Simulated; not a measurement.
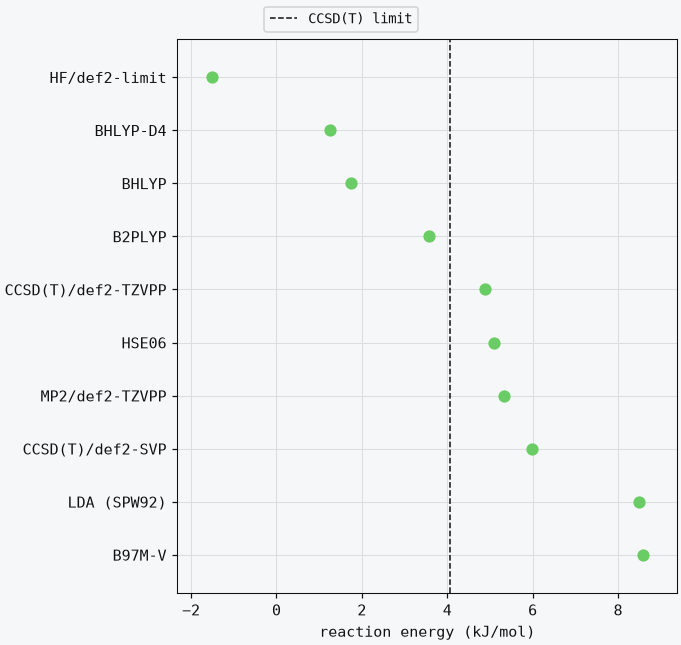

Electronic reaction energy of SiH₂SCl₂ (S[SiH](Cl)Cl) + Si₂H₆O (O[SiH2][SiH3]) → Si₂H₄OCl₂ (O[SiH2][SiH](Cl)Cl) + SiH₄S ([SiH3]S) (SMILES in brackets) at several levels (functionals in def2-TZVPP unless a basis is named), isolated molecules at PBE0-D4 triple-zeta geometries, minima by their frequencies, no zero-point or thermal terms. The line is frozen-core CCSD(T) at the basis limit (MP2 extrapolated from triple and quadruple zeta, plus CCSD(T) less MP2 in a smaller set). B2PLYP holds a correlation term that converges slowly with the basis, so part of the distance to the limit is basis error. No dispersion term is added to BHLYP, B2PLYP and HSE06. The distance of CCSD(T)/def2-TZVPP, MP2/def2-TZVPP and CCSD(T)/def2-SVP to the limit includes basis error.

Q: What range do the values span, the line included?

A: From −1.5 kJ/mol (HF/def2-limit) to 8.6 kJ/mol (B97M-V).

Q: Which level comes closest to the line (CCSD(T) limit), and which misses most?

A: Closest B2PLYP (3.6 kJ/mol), against 4.1 kJ/mol; farthest HF/def2-limit (−1.5 kJ/mol).

Caveats: one conformer of each flexible molecule.
